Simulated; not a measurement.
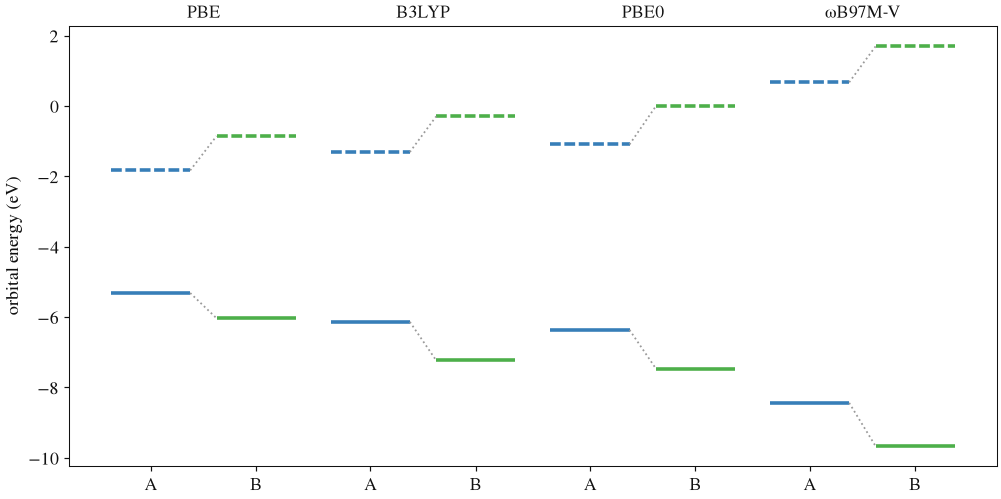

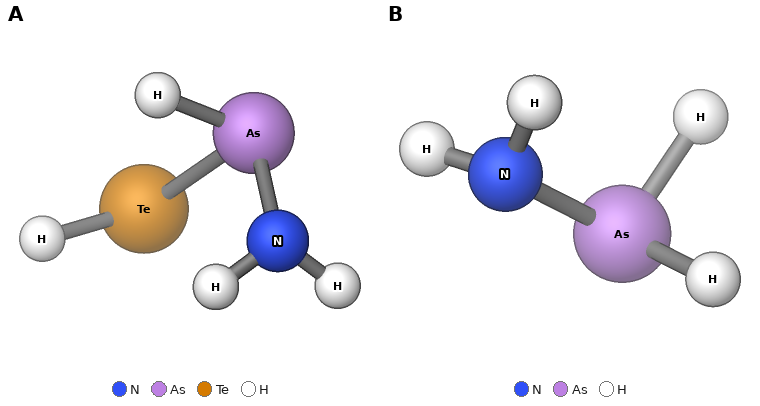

One change: A, AsNH₄Te (SMILES N[AsH][TeH]), becomes B, AsNH₄ (SMILES N[AsH2]). TeH on As is replaced by H. HOMO (solid) and LUMO (dashed) computed in def2-TZVPP at PBE0-D4/def2-TZVP geometries, both minima by their frequencies, gas phase. Empty levels above zero depend strongly on the basis.

**What does the change do to HOMO and LUMO?**

PBE: the HOMO falls by 0.72 eV, the LUMO rises by 0.98 eV, and the separation goes from 3.48 to 5.18 eV. B3LYP: the HOMO falls by 1.10 eV, the LUMO rises by 1.02 eV, and the separation goes from 4.83 to 6.94 eV. PBE0: the HOMO falls by 1.10 eV, the LUMO rises by 1.09 eV, and the separation goes from 5.27 to 7.46 eV. ωB97M-V: the HOMO falls by 1.23 eV, the LUMO rises by 1.02 eV, and the separation goes from 9.11 to 11.36 eV.

**Do the functionals agree on the effect?**

They agree on the direction for both levels; the HOMO shift lies between −1.23 and −0.72 eV and the LUMO shift between 0.98 and 1.09 eV, while the separations themselves differ by up to 6.2 eV between functionals.

Known limits of this run: core potentials past krypton; spin-orbit coupling is left out, and with Te it can shift these values.
